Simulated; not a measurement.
Molecular dynamics, with input and output: C₂H₆BNS₂ (part 1 of 3)

- system: C₂H₆BNS₂
- method: RKS PBE0-D4/def2-SVP

It belongs to a series of runs on one base structure; here: dynamics from the highest image of the converged band. Figures and captions count atoms from 1; the log counts them from 0 in places.

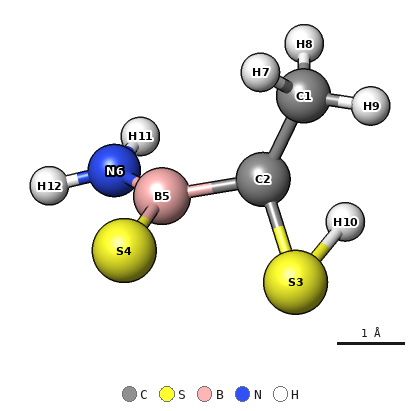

**Figure 1.** The structure as given in the input (ball-and-stick view, seen at a tilt; atoms are numbered from 1 in the order of the input).

## Input
```yaml
crystal:
  periodic: [false, false, false]
  atoms:
    - { symbol: C, position_ang: [0.393863, -0.307532, 1.593722] }
    - { symbol: C, position_ang: [0.278185, 0.458069, 0.319578] }
    - { symbol: S, position_ang: [1.241315, 1.803865, -0.065237] }
    - { symbol: S, position_ang: [1.638011, -0.229759, -1.815104] }
    - { symbol: B, position_ang: [-0.033536, -0.123245, -1.123191] }
    - { symbol: "N", position_ang: [-1.252558, -0.524884, -1.669207] }
    - { symbol: H, position_ang: [1.037728, -1.17748, 1.379242] }
    - { symbol: H, position_ang: [-0.582394, -0.697639, 1.920662] }
    - { symbol: H, position_ang: [0.854954, 0.281474, 2.398353] }
    - { symbol: H, position_ang: [-0.053321, 1.827736, 0.889412] }
    - { symbol: H, position_ang: [-2.135583, -0.484673, -1.180362] }
    - { symbol: H, position_ang: [-1.309763, -0.881133, -2.613967] }
basis:
  gaussian: { orbitals: def2-SVP }
hamiltonian:
  xc: pbe0
  dispersion: d4
md:
  timestep: 0.5
  n_steps: 200
  ensemble: nve
  temperature: 300.0
  initial_velocities: maxwell_boltzmann
  seed: 8400
```

Run as:
```bash
dft run input.yaml --threads 2 --pin off --max-ram 3072MiB --backend cpu --events-out ev --progress --plain --runs-dir out
```

## What the program printed
```
Engine: dft, aarch64-unknown-linux-gnu
Functional definition: PBE0
  parameter a = 0.25
  parameter kappa = 0.804
  parameter beta = 0.06672455060314922
  exchange = (1 - a)*pbe_x(kappa = kappa, mu = beta*pi^2/3) + a*exact_x
  correlation = pbe_c(beta = beta)
1339 factors; integrals over basis functions are off by at most 3.4e-4 eV
mean field evaluation 1: about -25975.2914 eV, gradient 6.2e1 eV
mean field evaluation 2: about -25936.9255 eV, gradient 1.2e2 eV
mean field evaluation 4: about -25983.8720 eV, gradient 1.4e1 eV
mean field evaluation 8: about -25984.4381 eV, gradient 6.5e-1 eV
mean field evaluation 16: about -25984.4996 eV, gradient 2.1e-3 eV
mean field -25984.49956260 eV, -954.9127459993 hartree, gradient 4.9e-5 eV, S^2 0.000000; 0 other end points of the search recorded, 0 dependent functions left out
the calculation of the forces begins
reference -25984.49958936 eV, -954.9127469827 hartree; 31, 31 occupied and 91, 91 virtual orbitals, 1339 factors
md step     0: t =     0.00 fs  T =   300.0 K  F+E_penalty+E_count = -25984.80017088 eV  E_kin = 0.387780 eV  conserved = -25984.41239088 eV  (36 SCF iters)
these checks for a lower state are left out or cut short: starts, cluster_reference, orbital_swaps, neighbouring_geometries, increment
1339 factors; integrals over basis functions are off by at most 3.5e-4 eV
mean field -25984.49302262 eV, -954.9125056592 hartree, gradient 2.4e-5 eV, S^2 0.000000; 0 other end points of the search recorded, 0 dependent functions left out
the calculation of the forces begins
reference -25984.49304936 eV, -954.9125066420 hartree; 31, 31 occupied and 91, 91 virtual orbitals, 1339 factors
md step     1: t =     0.50 fs  T =   295.0 K  F+E_penalty+E_count = -25984.79354623 eV  E_kin = 0.381289 eV  conserved = -25984.41225683 eV  (38 SCF iters, 3 dispersion substeps)
[... from here on the SCF iterations and repeated set-up lines of each step are left out, up to the last step ...]
md step     2: t =     1.00 fs  T =   281.3 K  F+E_penalty+E_count = -25984.77553475 eV  E_kin = 0.363568 eV  conserved = -25984.41196707 eV  (39 SCF iters, 3 dispersion substeps)
md step     3: t =     1.50 fs  T =   262.2 K  F+E_penalty+E_count = -25984.75059805 eV  E_kin = 0.338974 eV  conserved = -25984.41162355 eV  (39 SCF iters, 3 dispersion substeps)
md step     4: t =     2.00 fs  T =   242.0 K  F+E_penalty+E_count = -25984.72410375 eV  E_kin = 0.312778 eV  conserved = -25984.41132600 eV  (38 SCF iters, 3 dispersion substeps)
md step     5: t =     2.50 fs  T =   224.0 K  F+E_penalty+E_count = -25984.70073741 eV  E_kin = 0.289590 eV  conserved = -25984.41114740 eV  (31 SCF iters, 3 dispersion substeps)
md step     6: t =     3.00 fs  T =   210.6 K  F+E_penalty+E_count = -25984.68333608 eV  E_kin = 0.272218 eV  conserved = -25984.41111790 eV  (31 SCF iters, 3 dispersion substeps)
md step     7: t =     3.50 fs  T =   202.1 K  F+E_penalty+E_count = -25984.67239412 eV  E_kin = 0.261172 eV  conserved = -25984.41122218 eV  (31 SCF iters, 3 dispersion substeps)
md step     8: t =     4.00 fs  T =   197.2 K  F+E_penalty+E_count = -25984.66630566 eV  E_kin = 0.254901 eV  conserved = -25984.41140490 eV  (32 SCF iters, 3 dispersion substeps)
md step     9: t =     4.50 fs  T =   193.9 K  F+E_penalty+E_count = -25984.66224581 eV  E_kin = 0.250659 eV  conserved = -25984.41158667 eV  (32 SCF iters, 3 dispersion substeps)
md step    10: t =     5.00 fs  T =   190.1 K  F+E_penalty+E_count = -25984.65743157 eV  E_kin = 0.245744 eV  conserved = -25984.41168756 eV  (32 SCF iters, 3 dispersion substeps)
md step    11: t =     5.50 fs  T =   184.7 K  F+E_penalty+E_count = -25984.65037899 eV  E_kin = 0.238725 eV  conserved = -25984.41165401 eV  (32 SCF iters, 3 dispersion substeps)
md step    12: t =     6.00 fs  T =   178.1 K  F+E_penalty+E_count = -25984.64172683 eV  E_kin = 0.230245 eV  conserved = -25984.41148144 eV  (32 SCF iters, 3 dispersion substeps)
md step    13: t =     6.50 fs  T =   172.6 K  F+E_penalty+E_count = -25984.63429090 eV  E_kin = 0.223073 eV  conserved = -25984.41121819 eV  (32 SCF iters, 3 dispersion substeps)
md step    14: t =     7.00 fs  T =   171.2 K  F+E_penalty+E_count = -25984.63228764 eV  E_kin = 0.221339 eV  conserved = -25984.41094853 eV  (32 SCF iters, 3 dispersion substeps)
md step    15: t =     7.50 fs  T =   177.4 K  F+E_penalty+E_count = -25984.64000487 eV  E_kin = 0.229244 eV  conserved = -25984.41076043 eV  (31 SCF iters, 3 dispersion substeps)
md step    16: t =     8.00 fs  T =   193.2 K  F+E_penalty+E_count = -25984.66043507 eV  E_kin = 0.249725 eV  conserved = -25984.41070987 eV  (33 SCF iters, 3 dispersion substeps)
md step    17: t =     8.50 fs  T =   219.4 K  F+E_penalty+E_count = -25984.69441947 eV  E_kin = 0.283623 eV  conserved = -25984.41079654 eV  (37 SCF iters, 3 dispersion substeps)
md step    18: t =     9.00 fs  T =   255.1 K  F+E_penalty+E_count = -25984.74067820 eV  E_kin = 0.329718 eV  conserved = -25984.41096003 eV  (36 SCF iters, 3 dispersion substeps)
md step    19: t =     9.50 fs  T =   298.4 K  F+E_penalty+E_count = -25984.79677044 eV  E_kin = 0.385666 eV  conserved = -25984.41110411 eV  (37 SCF iters, 3 dispersion substeps)
md step    20: t =    10.00 fs  T =   347.7 K  F+E_penalty+E_count = -25984.86060679 eV  E_kin = 0.449467 eV  conserved = -25984.41114004 eV  (36 SCF iters, 3 dispersion substeps)
md step    21: t =    10.50 fs  T =   402.9 K  F+E_penalty+E_count = -25984.93184562 eV  E_kin = 0.520819 eV  conserved = -25984.41102704 eV  (35 SCF iters, 3 dispersion substeps)
md step    22: t =    11.00 fs  T =   465.5 K  F+E_penalty+E_count = -25985.01254634 eV  E_kin = 0.601759 eV  conserved = -25984.41078761 eV  (36 SCF iters, 3 dispersion substeps)
md step    23: t =    11.50 fs  T =   538.7 K  F+E_penalty+E_count = -25985.10681891 eV  E_kin = 0.696320 eV  conserved = -25984.41049900 eV  (37 SCF iters, 3 dispersion substeps)
md step    24: t =    12.00 fs  T =   626.2 K  F+E_penalty+E_count = -25985.21963882 eV  E_kin = 0.809370 eV  conserved = -25984.41026887 eV  (38 SCF iters, 3 dispersion substeps)
md step    25: t =    12.50 fs  T =   731.1 K  F+E_penalty+E_count = -25985.35523827 eV  E_kin = 0.945027 eV  conserved = -25984.41021098 eV  (38 SCF iters, 3 dispersion substeps)
md step    26: t =    13.00 fs  T =   854.9 K  F+E_penalty+E_count = -25985.51545303 eV  E_kin = 1.105030 eV  conserved = -25984.41042253 eV  (39 SCF iters, 3 dispersion substeps)
md step    27: t =    13.50 fs  T =   995.9 K  F+E_penalty+E_count = -25985.69832554 eV  E_kin = 1.287361 eV  conserved = -25984.41096417 eV  (38 SCF iters, 3 dispersion substeps)
md step    28: t =    14.00 fs  T =  1149.2 K  F+E_penalty+E_count = -25985.89726902 eV  E_kin = 1.485446 eV  conserved = -25984.41182335 eV  (38 SCF iters, 3 dispersion substeps)
md step    29: t =    14.50 fs  T =  1306.2 K  F+E_penalty+E_count = -25986.10129504 eV  E_kin = 1.688436 eV  conserved = -25984.41285858 eV  (38 SCF iters, 3 dispersion substeps)
md step    30: t =    15.00 fs  T =  1457.0 K  F+E_penalty+E_count = -25986.29704661 eV  E_kin = 1.883293 eV  conserved = -25984.41375355 eV  (38 SCF iters, 3 dispersion substeps)
md step    31: t =    15.50 fs  T =  1592.9 K  F+E_penalty+E_count = -25986.47308805 eV  E_kin = 2.058975 eV  conserved = -25984.41411337 eV  (38 SCF iters, 3 dispersion substeps)
md step    32: t =    16.00 fs  T =  1710.6 K  F+E_penalty+E_count = -25986.62497894 eV  E_kin = 2.211177 eV  conserved = -25984.41380154 eV  (36 SCF iters, 3 dispersion substeps)
md step    33: t =    16.50 fs  T =  1812.9 K  F+E_penalty+E_count = -25986.75668721 eV  E_kin = 2.343400 eV  conserved = -25984.41328724 eV  (36 SCF iters, 3 dispersion substeps)
md step    34: t =    17.00 fs  T =  1903.9 K  F+E_penalty+E_count = -25986.87434756 eV  E_kin = 2.460975 eV  conserved = -25984.41337261 eV  (38 SCF iters, 3 dispersion substeps)
md step    35: t =    17.50 fs  T =  1982.0 K  F+E_penalty+E_count = -25986.97626175 eV  E_kin = 2.561938 eV  conserved = -25984.41432394 eV  (36 SCF iters, 5 dispersion substeps)
md step    36: t =    18.00 fs  T =  2038.1 K  F+E_penalty+E_count = -25987.04993279 eV  E_kin = 2.634413 eV  conserved = -25984.41551932 eV  (36 SCF iters, 5 dispersion substeps)
md step    37: t =    18.50 fs  T =  2061.0 K  F+E_penalty+E_count = -25987.08024045 eV  E_kin = 2.664097 eV  conserved = -25984.41614305 eV  (36 SCF iters, 5 dispersion substeps)
md step    38: t =    19.00 fs  T =  2045.5 K  F+E_penalty+E_count = -25987.05999964 eV  E_kin = 2.644056 eV  conserved = -25984.41594316 eV  (35 SCF iters, 5 dispersion substeps)
md step    39: t =    19.50 fs  T =  1994.5 K  F+E_penalty+E_count = -25986.99326457 eV  E_kin = 2.578051 eV  conserved = -25984.41521347 eV  (35 SCF iters, 5 dispersion substeps)
md step    40: t =    20.00 fs  T =  1916.3 K  F+E_penalty+E_count = -25986.89141220 eV  E_kin = 2.477071 eV  conserved = -25984.41434104 eV  (32 SCF iters, 5 dispersion substeps)
md step    41: t =    20.50 fs  T =  1821.3 K  F+E_penalty+E_count = -25986.76777097 eV  E_kin = 2.354226 eV  conserved = -25984.41354447 eV  (34 SCF iters, 5 dispersion substeps)
md step    42: t =    21.00 fs  T =  1718.7 K  F+E_penalty+E_count = -25986.63449403 eV  E_kin = 2.221617 eV  conserved = -25984.41287714 eV  (34 SCF iters, 5 dispersion substeps)
md step    43: t =    21.50 fs  T =  1616.5 K  F+E_penalty+E_count = -25986.50178435 eV  E_kin = 2.089470 eV  conserved = -25984.41231422 eV  (34 SCF iters, 5 dispersion substeps)
md step    44: t =    22.00 fs  T =  1521.3 K  F+E_penalty+E_count = -25986.37825598 eV  E_kin = 1.966438 eV  conserved = -25984.41181758 eV  (34 SCF iters, 5 dispersion substeps)
md step    45: t =    22.50 fs  T =  1439.0 K  F+E_penalty+E_count = -25986.27147249 eV  E_kin = 1.860098 eV  conserved = -25984.41137466 eV  (35 SCF iters, 5 dispersion substeps)
md step    46: t =    23.00 fs  T =  1374.9 K  F+E_penalty+E_count = -25986.18817716 eV  E_kin = 1.777171 eV  conserved = -25984.41100616 eV  (35 SCF iters, 5 dispersion substeps)
md step    47: t =    23.50 fs  T =  1333.2 K  F+E_penalty+E_count = -25986.13402297 eV  E_kin = 1.723254 eV  conserved = -25984.41076920 eV  (35 SCF iters, 5 dispersion substeps)
md step    48: t =    24.00 fs  T =  1316.6 K  F+E_penalty+E_count = -25986.11265795 eV  E_kin = 1.701895 eV  conserved = -25984.41076262 eV  (35 SCF iters, 5 dispersion substeps)
md step    49: t =    24.50 fs  T =  1325.2 K  F+E_penalty+E_count = -25986.12411843 eV  E_kin = 1.712996 eV  conserved = -25984.41112229 eV  (35 SCF iters, 5 dispersion substeps)
md step    50: t =    25.00 fs  T =  1354.5 K  F+E_penalty+E_count = -25986.16275876 eV  E_kin = 1.750767 eV  conserved = -25984.41199206 eV  (34 SCF iters, 5 dispersion substeps)
md step    51: t =    25.50 fs  T =  1394.0 K  F+E_penalty+E_count = -25986.21531047 eV  E_kin = 1.801853 eV  conserved = -25984.41345767 eV  (34 SCF iters, 5 dispersion substeps)
md step    52: t =    26.00 fs  T =  1427.2 K  F+E_penalty+E_count = -25986.26016701 eV  E_kin = 1.844763 eV  conserved = -25984.41540398 eV  (34 SCF iters, 5 dispersion substeps)
md step    53: t =    26.50 fs  T =  1433.4 K  F+E_penalty+E_count = -25986.27004673 eV  E_kin = 1.852776 eV  conserved = -25984.41727044 eV  (33 SCF iters, 5 dispersion substeps)
md step    54: t =    27.00 fs  T =  1395.4 K  F+E_penalty+E_count = -25986.22151162 eV  E_kin = 1.803695 eV  conserved = -25984.41781631 eV  (33 SCF iters, 5 dispersion substeps)
md step    55: t =    27.50 fs  T =  1313.8 K  F+E_penalty+E_count = -25986.11372020 eV  E_kin = 1.698195 eV  conserved = -25984.41552561 eV  (33 SCF iters, 5 dispersion substeps)
md step    56: t =    28.00 fs  T =  1221.0 K  F+E_penalty+E_count = -25985.98862677 eV  E_kin = 1.578223 eV  conserved = -25984.41040390 eV  (33 SCF iters, 5 dispersion substeps)
md step    57: t =    28.50 fs  T =  1176.3 K  F+E_penalty+E_count = -25985.92633123 eV  E_kin = 1.520464 eV  conserved = -25984.40586736 eV  (32 SCF iters, 5 dispersion substeps)
md step    58: t =    29.00 fs  T =  1228.1 K  F+E_penalty+E_count = -25985.99375276 eV  E_kin = 1.587452 eV  conserved = -25984.40630096 eV  (32 SCF iters, 5 dispersion substeps)
md step    59: t =    29.50 fs  T =  1371.5 K  F+E_penalty+E_count = -25986.18425988 eV  E_kin = 1.772804 eV  conserved = -25984.41145576 eV  (31 SCF iters, 5 dispersion substeps)
md step    60: t =    30.00 fs  T =  1550.8 K  F+E_penalty+E_count = -25986.42139247 eV  E_kin = 2.004571 eV  conserved = -25984.41682167 eV  (32 SCF iters, 5 dispersion substeps)
md step    61: t =    30.50 fs  T =  1703.7 K  F+E_penalty+E_count = -25986.62149738 eV  E_kin = 2.202220 eV  conserved = -25984.41927707 eV  (32 SCF iters, 5 dispersion substeps)
md step    62: t =    31.00 fs  T =  1796.3 K  F+E_penalty+E_count = -25986.74093672 eV  E_kin = 2.321942 eV  conserved = -25984.41899466 eV  (32 SCF iters, 5 dispersion substeps)
md step    63: t =    31.50 fs  T =  1826.0 K  F+E_penalty+E_count = -25986.77766391 eV  E_kin = 2.360252 eV  conserved = -25984.41741169 eV  (32 SCF iters, 5 dispersion substeps)
md step    64: t =    32.00 fs  T =  1807.4 K  F+E_penalty+E_count = -25986.75179560 eV  E_kin = 2.336189 eV  conserved = -25984.41560623 eV  (32 SCF iters, 5 dispersion substeps)
md step    65: t =    32.50 fs  T =  1760.1 K  F+E_penalty+E_count = -25986.68918486 eV  E_kin = 2.275134 eV  conserved = -25984.41405121 eV  (32 SCF iters, 5 dispersion substeps)
md step    66: t =    33.00 fs  T =  1702.4 K  F+E_penalty+E_count = -25986.61337050 eV  E_kin = 2.200498 eV  conserved = -25984.41287204 eV  (32 SCF iters, 5 dispersion substeps)
md step    67: t =    33.50 fs  T =  1648.4 K  F+E_penalty+E_count = -25986.54276055 eV  E_kin = 2.130689 eV  conserved = -25984.41207150 eV  (32 SCF iters, 5 dispersion substeps)
md step    68: t =    34.00 fs  T =  1607.9 K  F+E_penalty+E_count = -25986.48994532 eV  E_kin = 2.078335 eV  conserved = -25984.41160996 eV  (32 SCF iters, 5 dispersion substeps)
md step    69: t =    34.50 fs  T =  1586.5 K  F+E_penalty+E_count = -25986.46215639 eV  E_kin = 2.050729 eV  conserved = -25984.41142704 eV  (32 SCF iters, 5 dispersion substeps)
md step    70: t =    35.00 fs  T =  1586.6 K  F+E_penalty+E_count = -25986.46235496 eV  E_kin = 2.050895 eV  conserved = -25984.41146008 eV  (32 SCF iters, 5 dispersion substeps)
md step    71: t =    35.50 fs  T =  1608.1 K  F+E_penalty+E_count = -25986.49024442 eV  E_kin = 2.078582 eV  conserved = -25984.41166227 eV  (32 SCF iters, 5 dispersion substeps)
md step    72: t =    36.00 fs  T =  1648.6 K  F+E_penalty+E_count = -25986.54296154 eV  E_kin = 2.130939 eV  conserved = -25984.41202235 eV  (32 SCF iters, 5 dispersion substeps)
md step    73: t =    36.50 fs  T =  1704.1 K  F+E_penalty+E_count = -25986.61525760 eV  E_kin = 2.202681 eV  conserved = -25984.41257690 eV  (32 SCF iters, 5 dispersion substeps)
md step    74: t =    37.00 fs  T =  1768.1 K  F+E_penalty+E_count = -25986.69888876 eV  E_kin = 2.285491 eV  conserved = -25984.41339825 eV  (32 SCF iters, 5 dispersion substeps)
md step    75: t =    37.50 fs  T =  1831.1 K  F+E_penalty+E_count = -25986.78140576 eV  E_kin = 2.366857 eV  conserved = -25984.41454872 eV  (32 SCF iters, 5 dispersion substeps)
md step    76: t =    38.00 fs  T =  1879.4 K  F+E_penalty+E_count = -25986.84534764 eV  E_kin = 2.429341 eV  conserved = -25984.41600624 eV  (32 SCF iters, 5 dispersion substeps)
md step    77: t =    38.50 fs  T =  1896.5 K  F+E_penalty+E_count = -25986.86898373 eV  E_kin = 2.451439 eV  conserved = -25984.41754515 eV  (33 SCF iters, 5 dispersion substeps)
md step    78: t =    39.00 fs  T =  1865.6 K  F+E_penalty+E_count = -25986.83008070 eV  E_kin = 2.411492 eV  conserved = -25984.41858846 eV  (33 SCF iters, 5 dispersion substeps)
md step    79: t =    39.50 fs  T =  1776.6 K  F+E_penalty+E_count = -25986.71459820 eV  E_kin = 2.296376 eV  conserved = -25984.41822235 eV  (31 SCF iters, 5 dispersion substeps)
md step    80: t =    40.00 fs  T =  1635.4 K  F+E_penalty+E_count = -25986.52964169 eV  E_kin = 2.113881 eV  conserved = -25984.41576099 eV  (33 SCF iters, 5 dispersion substeps)
md step    81: t =    40.50 fs  T =  1470.0 K  F+E_penalty+E_count = -25986.31208322 eV  E_kin = 1.900170 eV  conserved = -25984.41191280 eV  (33 SCF iters, 5 dispersion substeps)
md step    82: t =    41.00 fs  T =  1321.6 K  F+E_penalty+E_count = -25986.11733233 eV  E_kin = 1.708239 eV  conserved = -25984.40909337 eV  (33 SCF iters, 5 dispersion substeps)
md step    83: t =    41.50 fs  T =  1219.6 K  F+E_penalty+E_count = -25985.98570301 eV  E_kin = 1.576406 eV  conserved = -25984.40929742 eV  (33 SCF iters, 5 dispersion substeps)
md step    84: t =    42.00 fs  T =  1163.1 K  F+E_penalty+E_count = -25985.91514121 eV  E_kin = 1.503363 eV  conserved = -25984.41177861 eV  (32 SCF iters, 5 dispersion substeps)
md step    85: t =    42.50 fs  T =  1126.7 K  F+E_penalty+E_count = -25985.87044217 eV  E_kin = 1.456311 eV  conserved = -25984.41413145 eV  (33 SCF iters, 5 dispersion substeps)
md step    86: t =    43.00 fs  T =  1083.9 K  F+E_penalty+E_count = -25985.81599201 eV  E_kin = 1.401058 eV  conserved = -25984.41493389 eV  (33 SCF iters, 5 dispersion substeps)
```

Cost: the PBE0-D4/def2-SVP dynamics run behind this (12 atoms in its input) took 11 min on 2 threads of Arm Neoverse V2, with a peak memory of 0.31 GiB. The host was shared, so the time is rough. The program was a development build.
